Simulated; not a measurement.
Geometry relaxation of BiH

The run: geometry relaxation of BiH (2 atoms in the cell). Method and program: DFT PBE, scalar-relativistic, plane waves, PAW, no spin polarisation.

The structure was made by a generator, so it may or may not be a known phase. Figures and captions count atoms from 1; the log counts them from 0 in places.

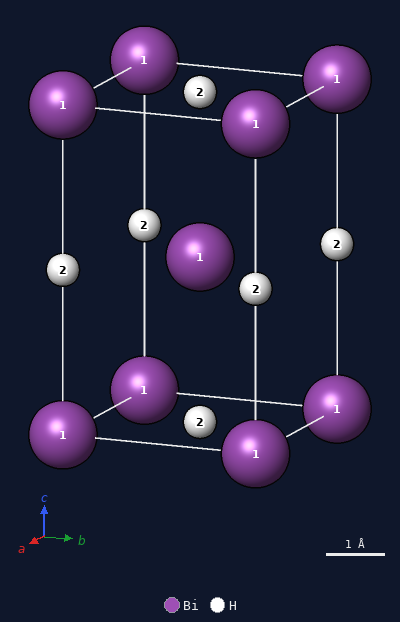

*The input geometry (ball-and-stick view of the cell 2 times as large as that of the calculation, set on its symmetry axes, seen slightly off an axis; atoms are numbered from 1 in the order of the input). An atom can appear more than once, as a periodic image.*

Key numbers:

- outcome: converged
- space group (tolerance 0.01 Å): I4/mmm (139)
- electrons treated: 16
- free energy: −12411.0550 eV
- Fermi energy: 10.824 eV
- gap on the k-point mesh: none (metallic)
- pressure: −0.02 GPa
- final volume: 34.89 Å³
- largest force (length of the vector) at the end: under 0.001 eV/Å
- final cell: a = 3.789 Å, b = 3.789 Å, c = 3.789 Å, α = 125.33°, β = 125.33°, γ = 80.99°
- hardware: 1 thread of AMD EPYC (Zen 5), 160 GiB of memory available, shared host
- wall time: 2.5 s
- peak memory: 0.37 GiB

Remarks:

Spin–orbit coupling is left out, which matters for Bi.

Input file:
```yaml
crystal:
  lattice:
    - [-1.80993598, 1.80993598, 2.93496642]
    - [1.80993598, -1.80993598, 2.93496642]
    - [1.80993598, 1.80993598, -2.93496642]
  atoms:
    - { symbol: Bi, position: [0.0, 0.0, 0.0] }
    - { symbol: H, position: [0.5, 0.5, 0.0] }
basis:
  ecutwfc: 420
kpoints:
  mp_grid: { grid: [6, 6, 6] }
hamiltonian:
  xc: pbe
scf:
  occupations: { method: gaussian, width: 0.1 }
  lower_state_search: "off"
output:
  forces: true
  stress: true
  eigenvalues: true
relax:
  adjacent_minimum: "off"
  f_tol: 0.04
  max_steps: 70
  cell: { stress_tol: 0.4 }
```

Launch command:
```bash
dft run input.yaml --threads 1 --pin off --max-ram 2560MiB --backend cpu --events-out ev --progress --plain --runs-dir out
```

What the program printed:
```
Engine: dft, x86_64-unknown-linux-gnu
Pseudopotentials: kind: paw
Pseudopotential: Bi, paw, valence charge 15, recommended cutoff 420 eV (normal), Bi.paw
Pseudopotential: H, paw, valence charge 1, recommended cutoff 420 eV (normal), H.paw
Functional definition: PBE
  parameter kappa = 0.804
  parameter beta = 0.06672455060314922
  exchange = pbe_x(kappa = kappa, mu = beta*pi^2/3)
  correlation = pbe_c(beta = beta)
Crystal: 2 atoms, lattice volume = 38.458 Å³
Basis set: ecut = 420 eV, 765 PW (Γ), exchange–correlation on 54×54×54 points (8 copies of the dense FFT grid, shifted against one another)
Bands: 12, of which v1, the nominal top of the filled ones, is band 8 counted from 1 (7 counted from 0)
Symmetry: 16 space group operations
Space group: I4/mmm (ITA 139), of the structure as read, at distance tolerance 3.4e-5 Å
k-points: 30 of 216
Non-local potential: Bi, projectors of the file, l = 0: 2, l = 1: 2, l = 2: 2, l = 3: 2
Non-local potential: H, projectors of the file, l = 0: 2, l = 1: 1
PAW form: soft (Blöchl's): semilocal exchange-correlation on the pseudo side does not see the compensation charge
PAW one-centre angular grid: Bi, 590 points (default); XC on 64 Gauss nodes
PAW one-centre angular grid: H, 110 points (default); XC on 64 Gauss nodes
Initial density: superposition of atomic densities (neutral atoms: chi_scale 0, normalization atom), corrected by the library's trained network
Initial wavefunctions: pseudopotential atomic-orbital guess
Functional: x = pbe(κ = 0.804, μ = 0.2195149727645171), c = pbe(β = 0.06672455060314922)
SCF iter   1: F=—  HF=-12410.992498 eV  |F-HF|=—  |Δ(HF+E_count)|=         —  Δρ=2.26e-3  dr2=2.69e-3  ethr=1.77e-3  ⟨swp⟩=5.1  Hψ=1975  notcnv=0
preconditioner: auto → Kerker (q_TF=auto, 2.357 Å⁻¹)  [metal: Δε(μ)=0.071 eV  Ē_g=21.665 eV  σ=0.100 eV  W_gap=0.38  n_scr=10 (ndim 8)  ℏωp=24.0 eV  f_vac=0.000  D(μ)=1.19/eV (n_scr^D=10)]
SCF iter   2: F=—  HF=-12410.991337 eV  |F-HF|=—  |Δ(HF+E_count)|=   1.16e-3  Δρ=1.33e-3  dr2=1.03e-3  ethr=1.68e-5  ⟨swp⟩=2.3  Hψ=787  notcnv=0
SCF iter   3: F=—  HF=-12410.991190 eV  |F-HF|=—  |Δ(HF+E_count)|=   1.48e-4  Δρ=4.70e-4  dr2=9.81e-5  ethr=6.46e-6  ⟨swp⟩=2.0  Hψ=462  notcnv=0
SCF iter   4: F=—  HF=-12410.991193 eV  |F-HF|=—  |Δ(HF+E_count)|=   2.79e-6  Δρ=1.94e-4  dr2=1.29e-5  ethr=6.13e-7  ⟨swp⟩=2.2  Hψ=588  notcnv=0
SCF iter   5: F=—  HF=-12410.991191 eV  |F-HF|=—  |Δ(HF+E_count)|=   1.16e-6  Δρ=4.45e-5  dr2=6.32e-7  ethr=8.08e-8  ⟨swp⟩=2.0  Hψ=582  notcnv=0
SCF iter   6: F=—  HF=-12410.991191 eV  |F-HF|=—  |Δ(HF+E_count)|=   3.28e-8  Δρ=2.10e-5  dr2=1.26e-7  ethr=6.25e-10  ⟨swp⟩=7.2  Hψ=1816  notcnv=0
SCF iter   7: F=-12410.991191 eV  HF=-12410.991191 eV  |F-HF|=6.07e-9  |Δ(HF+E_count)|=   4.58e-8  Δρ=4.66e-6  dr2=8.13e-9  ethr=6.25e-10  ⟨swp⟩=4.8  Hψ=1116  notcnv=0
SCF 1 converged in 7 iterations: F = -12410.991191 eV  dr2 = 8.13e-9
  greatest PAW one-centre occupation: 0.989 electrons in one spin orbital (limit 2), on the Bi atom at site 0 (counted from 0), in its partial waves of l = 2
relax step   1: F+E_penalty+E_count = -12410.99119131 eV  Δ(F+E_penalty+E_count) = +0.000e0 eV  max|allowed force component| = 3.983e-31 eV/Å  Δτ_max = 0.0000 Å  P = -4.738 GPa  Ω = 38.458 Å³  (7 SCF iters, dr2 threshold 1.00e-7 eV, accepted)
Crystal: 2 atoms, lattice volume = 33.948 Å³
Basis set: ecut = 420 eV, 657 PW (Γ), exchange–correlation on 54×54×54 points (8 copies of the dense FFT grid, shifted against one another)
Initial density: handed on by an earlier stage of this run
Initial wavefunctions: those handed on with the density
iter 1 solved again at ethr=6.33e-5 eV; its pass at ethr=3.10e-3 eV (dr2=1.01e-2 eV) is discarded
SCF iter   1: F=—  HF=-12411.054382 eV  |F-HF|=—  |Δ(HF+E_count)|=         —  Δρ=5.19e-3  dr2=1.02e-2  ethr=6.33e-5  ⟨swp⟩=2.5  Hψ=3062  notcnv=0
preconditioner: auto → Kerker (q_TF=auto, 2.407 Å⁻¹)  [metal: Δε(μ)=0.069 eV  Ē_g=22.138 eV  σ=0.100 eV  W_gap=0.37  n_scr=10 (ndim 8)  ℏωp=25.5 eV  f_vac=0.000  D(μ)=1.60/eV (n_scr^D=14)]
SCF iter   2: F=—  HF=-12411.052108 eV  |F-HF|=—  |Δ(HF+E_count)|=   2.27e-3  Δρ=2.25e-3  dr2=2.14e-3  ethr=6.33e-5  ⟨swp⟩=1.0  Hψ=360  notcnv=0
SCF iter   3: F=—  HF=-12411.051486 eV  |F-HF|=—  |Δ(HF+E_count)|=   6.23e-4  Δρ=4.40e-4  dr2=6.40e-5  ethr=1.34e-5  ⟨swp⟩=1.1  Hψ=363  notcnv=0
SCF iter   4: F=—  HF=-12411.051518 eV  |F-HF|=—  |Δ(HF+E_count)|=   3.22e-5  Δρ=1.05e-4  dr2=3.64e-6  ethr=4.00e-7  ⟨swp⟩=2.0  Hψ=417  notcnv=0
SCF iter   5: F=-12411.051518 eV  HF=-12411.051518 eV  |F-HF|=4.78e-8  |Δ(HF+E_count)|=   1.87e-9  Δρ=1.91e-5  dr2=7.72e-8  ethr=1.25e-9  ⟨swp⟩=5.0  Hψ=2110  notcnv=0
SCF 2 converged in 5 iterations: F = -12411.051518 eV  dr2 = 7.72e-8
relax step   2: F+E_penalty+E_count = -12411.05151799 eV  Δ(F+E_penalty+E_count) = -6.033e-2 eV  max|allowed force component| = 6.903e-31 eV/Å  Δτ_max = 0.0000 Å  P = +1.759 GPa  Ω = 33.948 Å³  energy of the carried Pulay correction = +2.016e-3 eV  (5 SCF iters, dr2 threshold 2.00e-7 eV, accepted)
Crystal: 2 atoms, lattice volume = 35.068 Å³
Basis set: ecut = 420 eV, 681 PW (Γ), exchange–correlation on 54×54×54 points (8 copies of the dense FFT grid, shifted against one another)
iter 1 solved again at ethr=6.70e-6 eV; its pass at ethr=3.10e-3 eV (dr2=1.07e-3 eV) is discarded
SCF iter   1: F=—  HF=-12411.056353 eV  |F-HF|=—  |Δ(HF+E_count)|=         —  Δρ=1.65e-3  dr2=1.09e-3  ethr=6.70e-6  ⟨swp⟩=3.0  Hψ=3076  notcnv=0
preconditioner: auto → Kerker (q_TF=auto, 2.394 Å⁻¹)  [metal: Δε(μ)=0.111 eV  Ē_g=22.008 eV  σ=0.100 eV  W_gap=0.49  n_scr=10 (ndim 8)  ℏωp=25.1 eV  f_vac=0.000  D(μ)=1.33/eV (n_scr^D=14)]
SCF iter   2: F=—  HF=-12411.056104 eV  |F-HF|=—  |Δ(HF+E_count)|=   2.49e-4  Δρ=7.12e-4  dr2=2.27e-4  ethr=6.70e-6  ⟨swp⟩=1.0  Hψ=361  notcnv=0
SCF iter   3: F=—  HF=-12411.056039 eV  |F-HF|=—  |Δ(HF+E_count)|=   6.53e-5  Δρ=1.41e-4  dr2=6.48e-6  ethr=1.42e-6  ⟨swp⟩=1.1  Hψ=364  notcnv=0
SCF iter   4: F=—  HF=-12411.056019 eV  |F-HF|=—  |Δ(HF+E_count)|=   2.00e-5  Δρ=3.66e-5  dr2=4.70e-7  ethr=4.05e-8  ⟨swp⟩=2.0  Hψ=424  notcnv=0
SCF iter   5: F=-12411.056019 eV  HF=-12411.056019 eV  |F-HF|=9.44e-9  |Δ(HF+E_count)|=   1.72e-8  Δρ=9.44e-6  dr2=3.04e-8  ethr=1.25e-9  ⟨swp⟩=6.1  Hψ=1814  notcnv=0
SCF 3 converged in 5 iterations: F = -12411.056019 eV  dr2 = 3.04e-8
relax step   3: F+E_penalty+E_count = -12411.05601861 eV  Δ(F+E_penalty+E_count) = -4.501e-3 eV  max|allowed force component| = 1.627e-30 eV/Å  Δτ_max = 0.0000 Å  P = -0.340 GPa  Ω = 35.068 Å³  energy of the carried Pulay correction = +1.492e-3 eV  (5 SCF iters, dr2 threshold 2.00e-7 eV, accepted)
Crystal: 2 atoms, lattice volume = 34.888 Å³
iter 1 solved again at ethr=1.79e-7 eV; its pass at ethr=3.10e-3 eV (dr2=2.86e-5 eV) is discarded
SCF iter   1: F=—  HF=-12411.056368 eV  |F-HF|=—  |Δ(HF+E_count)|=         —  Δρ=2.72e-4  dr2=2.87e-5  ethr=1.79e-7  ⟨swp⟩=3.1  Hψ=2772  notcnv=0
preconditioner: auto → Kerker (q_TF=auto, 2.396 Å⁻¹)  [metal: Δε(μ)=0.091 eV  Ē_g=22.023 eV  σ=0.100 eV  W_gap=0.40  n_scr=10 (ndim 8)  ℏωp=25.1 eV  f_vac=0.000  D(μ)=1.42/eV (n_scr^D=14)]
SCF iter   2: F=—  HF=-12411.056362 eV  |F-HF|=—  |Δ(HF+E_count)|=   6.40e-6  Δρ=1.19e-4  dr2=6.00e-6  ethr=1.79e-7  ⟨swp⟩=1.0  Hψ=361  notcnv=0
SCF iter   3: F=-12411.056360 eV  HF=-12411.056360 eV  |F-HF|=2.87e-8  |Δ(HF+E_count)|=   1.60e-6  Δρ=2.23e-5  dr2=1.60e-7  ethr=1.25e-9  ⟨swp⟩=5.5  Hψ=1871  notcnv=0
SCF 4 converged in 3 iterations: F = -12411.056360 eV  dr2 = 1.60e-7
relax step   4: F+E_penalty+E_count = -12411.05636038 eV  Δ(F+E_penalty+E_count) = -3.418e-4 eV  max|allowed force component| = 6.508e-30 eV/Å  Δτ_max = 0.0000 Å  P = -0.006 GPa  Ω = 34.888 Å³  energy of the carried Pulay correction = +1.574e-3 eV  (3 SCF iters, dr2 threshold 2.00e-7 eV, accepted)
Initial wavefunctions: pseudopotential atomic-orbital guess (no wavefunctions were taken with the density)
iter 1 solved again at ethr=3.18e-7 eV; its pass at ethr=3.10e-3 eV (dr2=5.09e-5 eV) is discarded
SCF iter   1: F=—  HF=-12411.054926 eV  |F-HF|=—  |Δ(HF+E_count)|=         —  Δρ=1.84e-4  dr2=1.84e-6  ethr=3.18e-7  ⟨swp⟩=3.5  Hψ=2992  notcnv=0
preconditioner: auto → Kerker (q_TF=auto, 2.396 Å⁻¹)  [metal: Δε(μ)=0.093 eV  Ē_g=22.025 eV  σ=0.100 eV  W_gap=0.41  n_scr=10 (ndim 8)  ℏωp=25.1 eV  f_vac=0.000  D(μ)=1.40/eV (n_scr^D=14)]
SCF iter   2: F=—  HF=-12411.054964 eV  |F-HF|=—  |Δ(HF+E_count)|=   3.86e-5  Δρ=9.68e-5  dr2=4.78e-7  ethr=1.15e-8  ⟨swp⟩=2.9  Hψ=593  notcnv=0
SCF iter   3: F=—  HF=-12411.054966 eV  |F-HF|=—  |Δ(HF+E_count)|=   1.52e-6  Δρ=9.98e-6  dr2=1.26e-8  ethr=2.99e-9  ⟨swp⟩=2.5  Hψ=546  notcnv=0
SCF iter   4: F=—  HF=-12411.054966 eV  |F-HF|=—  |Δ(HF+E_count)|=   1.40e-8  Δρ=1.90e-6  dr2=1.30e-9  ethr=8.00e-12  ⟨swp⟩=6.9  Hψ=1705  notcnv=0
SCF iter   5: F=-12411.054966 eV  HF=-12411.054966 eV  |F-HF|=1.82e-12  |Δ(HF+E_count)|=  5.04e-10  Δρ=2.74e-7  dr2=2.86e-11  ethr=8.00e-12  ⟨swp⟩=5.0  Hψ=1093  notcnv=0
SCF 5 converged in 5 iterations: F = -12411.054966 eV  dr2 = 2.86e-11
  greatest PAW one-centre occupation: 0.988 electrons in one spin orbital (limit 2), on the Bi atom at site 0 (counted from 0), in its partial waves of l = 2
relax step   5: F+E_penalty+E_count = -12411.05496578 eV  Δ(F+E_penalty+E_count) = +1.395e-3 eV  max|allowed force component| = 1.627e-30 eV/Å  Δτ_max = 0.0000 Å  P = -0.025 GPa  Ω = 34.888 Å³  stress off target by 6.44e-2 GPa  SCF on the basis re-selected at this cell (its energy is not comparable with the rows above)  (5 SCF iters)
```

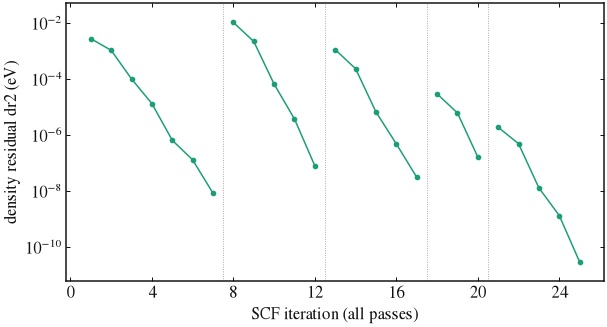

*Convergence of the self-consistent field: density residual dr2 against the SCF iteration. The dotted lines part the SCF passes of the relaxation: geometry steps, rejected trials and re-solves on a re-selected basis.*

The 5 passes take 3 to 7 iterations each, 25 in all.

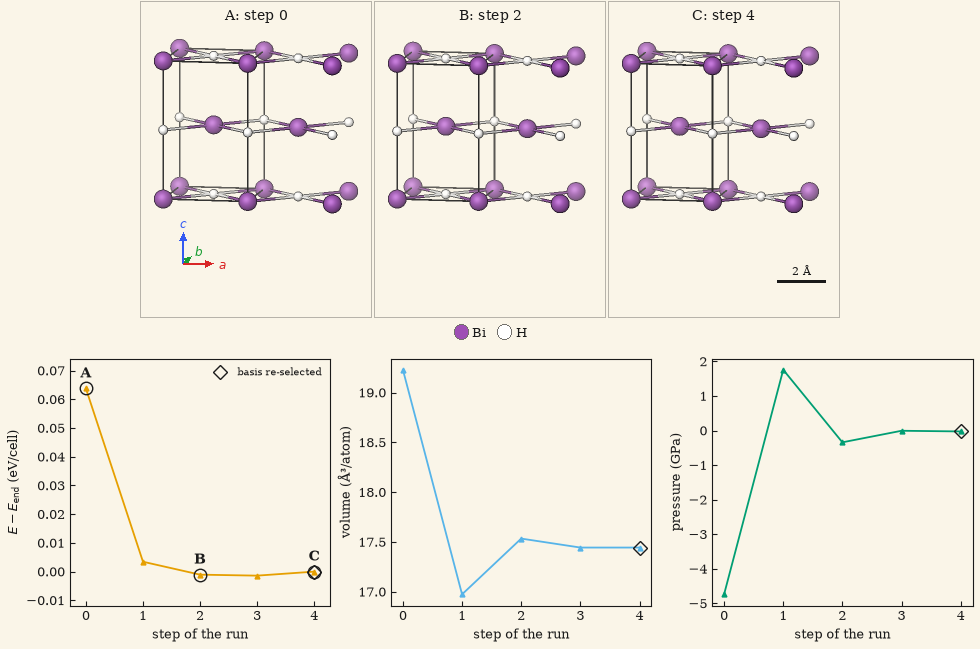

*Frames of the relaxation (ball-and-stick view of the cell 2 times as large as that of the calculation, set on its symmetry axes, repeated 2 × 1 × 1, seen slightly off an axis) above the curves, on which the letters mark them (the first geometry is step 0 here and step 1 in the log).*

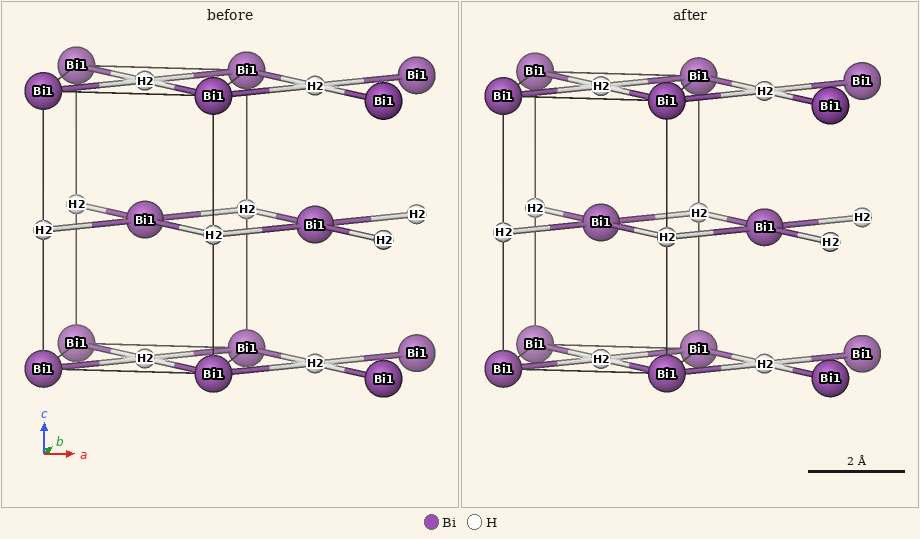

*Before (left) and after (right) the relaxation, at one scale (ball-and-stick view of the cell 2 times as large as that of the calculation, set on its symmetry axes, repeated 2 × 1 × 1, seen slightly off an axis).*

No atom moves by more than 0.005 Å relative to the cell. The drawn cell changes as follows: a = b 3.620 → 3.480 Å (−3.9 %), c 5.870 → 5.763 Å (−1.8 %); the volume changes by −9.3 %. Among the contacts that change: Bi1–H2 2.560 → 2.461 Å. The space group stays I4/mmm (No. 139). After 3 geometry steps the energy has fallen by 65.2 meV per cell of the calculation. All forces vanish by symmetry, so only the cell relaxes. Pressure: −4.74 GPa at the start and −0.02 GPa at the end. A last SCF at the same geometry on a re-selected plane-wave basis shifts the energy by +1.4 meV per cell of the calculation. (Atoms are counted from 1 in the order of the input.)

```
basis re-selected at this cell: Δ(F+E_penalty+E_count) = +1.395e-3 eV, ΔP = -0.019 GPa vs the last step (what re-selecting the basis moved, of the pressure what is left beyond the Pulay correction that the steps carried, after the strain that the cell walked since its last selection, with what the two solves' SCF thresholds leave and, on support functions, any second-order correction that the steps lacked; it is no measure of the basis error at this ecutwfc). This SCF's stress stands 6.44e-2 GPa from its target on what of the cell is left free (relax.cell.stress_tol is 4.00e-1 GPa) and its largest allowed force component is 1.63e-30 eV/Å (relax.f_tol is 4.00e-2 eV/Å): within both
SCF converged after 5 iterations
Free energy (F): -12411.054966 eV
Harris-Foulkes:  -12411.054966 eV  (|F-HF|=1.82e-12)
Internal energy: -12411.047941 eV  (E = F + TS)
E sigma→0 (E₀):  -12411.051453 eV
Entropy (-TS):   -0.007025 eV (-3.513 meV/atom)
Fermi energy:    10.823834 eV
--- Per-component energies (eV) ---
  E_band       = -93.810891
  E_kinetic    = 313.886305
  E_local      = -1438.084396  (includes V_loc(G=0)·N_el)
  E_nonlocal   = 561.883781
  E_hartree    = 455.208800
  E_xc         = -159.967880
  E_vxc        = -155.443395  (∫ρ·V_xc dr)
  E_paw        = -10663.372524  (= ΣΔE_a)
  E_vpaw       = -286.469154  (= ΣTr[D̂ρ^β])
  E_aug_tail   = -0.001461  (compensation charges beyond the density's cutoff)
  E_ewald      = -1480.600567
  E_smearing   = -0.007025  (= −TS)
  E_closure    = 0.000000  (closes the sum)
  Σ components = -12411.054966   (vs F -12411.054966, Δ=0.00e0)
--- Forces (eV/Å), atoms counted from 1 ---
  atom   1  Bi     0.00000000     0.00000000     0.00000000
  atom   2  H     -0.00000000     0.00000000     0.00000000
  max |Σ_I F_I| component: 3.06e-30 eV/Å
--- Stress (GPa, compression-positive) ---
       -0.064388       0.000000       0.000000
        0.000000      -0.064388       0.000000
        0.000000      -0.000000       0.053815
  P = ⅓ Tr σ = -0.0250 GPa (-0.250 kbar)
--- Band table (eV; the first three rows and the last of 30) ---
  k-point 0: bands = ["-12.4828", "-12.4150", "-12.3960", "-12.3960", "-12.3335", "-2.8758", "11.0486", "14.4119", "14.4119", "14.4279", "19.8328", "19.8505"]
  k-point 1: bands = ["-12.4304", "-12.4117", "-12.3958", "-12.3838", "-12.3542", "-2.2084", "8.8795", "12.5273", "13.2257", "15.3830", "17.5355", "19.7276"]
  k-point 2: bands = ["-12.4432", "-12.4189", "-12.3582", "-12.3460", "-12.3220", "-0.3639", "6.9920", "10.3323", "10.7992", "11.5004", "15.8840", "21.6278"]
  k-point 29: bands = ["-12.5108", "-12.4473", "-12.3225", "-12.3225", "-12.3132", "-0.4037", "5.9111", "9.1271", "11.6478", "11.6478", "16.5342", "26.5583"]
--- Relaxed structure (4 steps of the walk, 4 accepted, 1 SCFs on fresh bases) ---
  F+E_penalty+E_count = -12411.05496578 eV   max|allowed force component| = 1.627e-30 eV/Å   (the final SCF, on the basis selected at the relaxed cell)
  cell:  # Å, volume = 34.8880 Å³
    - [-1.7398512416973666, 1.7398512416973666, 2.881326147952051]
    - [1.7398512416973666, -1.7398512416973666, 2.881326147952051]
    - [1.7398512416973666, 1.7398512416973666, -2.881326147952051]
  atoms:
    - { symbol: Bi, position: [-3.20410984687801e-38, -1.34890048906565e-35, -1.345696379218772e-35] }
    - { symbol: H, position: [0.5, 0.5, 1.4204474124633506e-35] }
```

Trajectory as extended XYZ (Å, eV, eV/Å), 5 frames, from step=1 to step=5:
```
2
Lattice="-1.8099 1.8099 2.9350 1.8099 -1.8099 2.9350 1.8099 1.8099 -2.9350" Properties=species:S:1:pos:R:3:forces:R:3 step=1 energy=-12410.99119 pressure_GPa=-4.74
Bi    0.0000    0.0000    0.0000    0.0000   0.0000   0.0000
H     0.0000    0.0000    2.9350    0.0000   0.0000   0.0000
2
Lattice="-1.7217 1.7217 2.8631 1.7217 -1.7217 2.8631 1.7217 1.7217 -2.8631" Properties=species:S:1:pos:R:3:forces:R:3 step=2 energy=-12411.05152 pressure_GPa=1.76
Bi    0.0000    0.0000    0.0000    0.0000   0.0000   0.0000
H     0.0000    0.0000    2.8631    0.0000   0.0000   0.0000
2
Lattice="-1.7439 1.7439 2.8826 1.7439 -1.7439 2.8826 1.7439 1.7439 -2.8826" Properties=species:S:1:pos:R:3:forces:R:3 step=3 energy=-12411.05602 pressure_GPa=-0.34
Bi    0.0000    0.0000    0.0000    0.0000   0.0000   0.0000
H     0.0000    0.0000    2.8826    0.0000   0.0000   0.0000
2
Lattice="-1.7399 1.7399 2.8813 1.7399 -1.7399 2.8813 1.7399 1.7399 -2.8813" Properties=species:S:1:pos:R:3:forces:R:3 step=4 energy=-12411.05636 pressure_GPa=-0.01
Bi    0.0000    0.0000    0.0000    0.0000   0.0000   0.0000
H     0.0000    0.0000    2.8813    0.0000   0.0000   0.0000
2
Lattice="-1.7399 1.7399 2.8813 1.7399 -1.7399 2.8813 1.7399 1.7399 -2.8813" Properties=species:S:1:pos:R:3:forces:R:3 step=5 energy=-12411.05497 pressure_GPa=-0.02
Bi    0.0000    0.0000    0.0000    0.0000   0.0000   0.0000
H     0.0000    0.0000    2.8813    0.0000   0.0000   0.0000
```
